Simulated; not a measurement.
Single-point calculation of CClO (charge +1)

- system: CClO, charge +1, SMILES [O+]#CCl
- method: MP2/STO-3G, UHF

A bond length was changed on purpose from its optimised value.

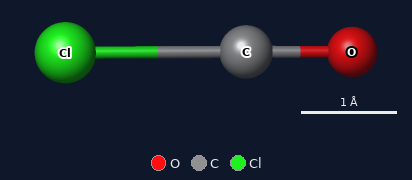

*The structure (ball-and-stick view, seen on its broad side).*

Input:
```yaml
crystal:
  periodic: [false, false, false]
  atoms:
    - {symbol: O, position_ang: [-0.883955, 1.339619, -0.334130]}
    - {symbol: C, position_ang: [-0.281165, 0.421209, -0.106820]}
    - {symbol: Cl, position_ang: [0.751910, -1.137410, 0.284450]}
basis:
  gaussian: {orbitals: STO-3G}
total_charge: 1
magnetization: {spin_polarized: true, initial_magnetization: 0}
correlation: {method: mp2, frozen_orbitals: {C: 1, Cl: 5, O: 1}}
accuracy: high
```

Launched with:
```bash
dft run in.yaml --threads 1 --pin off --max-ram 2610MiB --events-out events.jsonl --progress --plain --runs-dir runs
```

Output:
```
Functional definition: HF
  name "HF"
  exchange = exact_x
  correlation = 0
317 factors; integrals over basis functions are off by at most 3.2e-8 eV
mean field evaluation 1: about -15381.2949 eV, gradient 3.0e1 eV
mean field evaluation 2: about -15381.3158 eV, gradient 3.0e1 eV
mean field evaluation 4: about -15387.1428 eV, gradient 2.0e0 eV
mean field evaluation 8: about -15387.2091 eV, gradient 4.3e-2 eV
mean field evaluation 16: about -15386.9117 eV, gradient 1.9e0 eV
mean field evaluation 32: about -15384.4039 eV, gradient 1.7e0 eV
mean field -15387.20915981 eV, -565.4695067979 hartree, gradient 9.6e-9 eV, S^2 0.000000; 5 other end points of the search recorded, 0 dependent functions left out
7 core orbitals not correlated: weight in the atoms' cores, before any rotation towards them, 1.000 or more for the frozen orbitals, at most 0.000 for the correlated occupied ones
reference -15387.20915981 eV, -565.4695067979 hartree; 8, 8 occupied and 4, 4 virtual orbitals, 317 factors
second order -4.64697893 eV of doubles, -0.00000000 eV of singles
Total energy: -15391.85613874 eV, -565.6402801240 hartree
```

Results in brief:

```json
{"quantity": "outcome", "value": "converged"}
{"quantity": "total energy", "value": "−565.640280 hartree"}
{"quantity": "SCF energy", "value": "−565.469507 hartree"}
{"quantity": "MP2 energy", "value": "−565.640280 hartree"}
{"quantity": "correlation energy", "value": "−0.170773 hartree"}
{"quantity": "basis functions", "value": "19"}
{"quantity": "SCF solution under orbital rotations", "value": "stable"}
{"quantity": "hardware", "value": "1 thread of Arm Neoverse V1, 24 GiB of memory available, shared host"}
{"quantity": "peak memory", "value": "0.08 GiB"}
```

Cost: the run behind this (3 atoms in its input) took 0.24 s (wall time) on one thread of Arm Neoverse V1. The machine was shared, so the time is rough. The program was a development build.
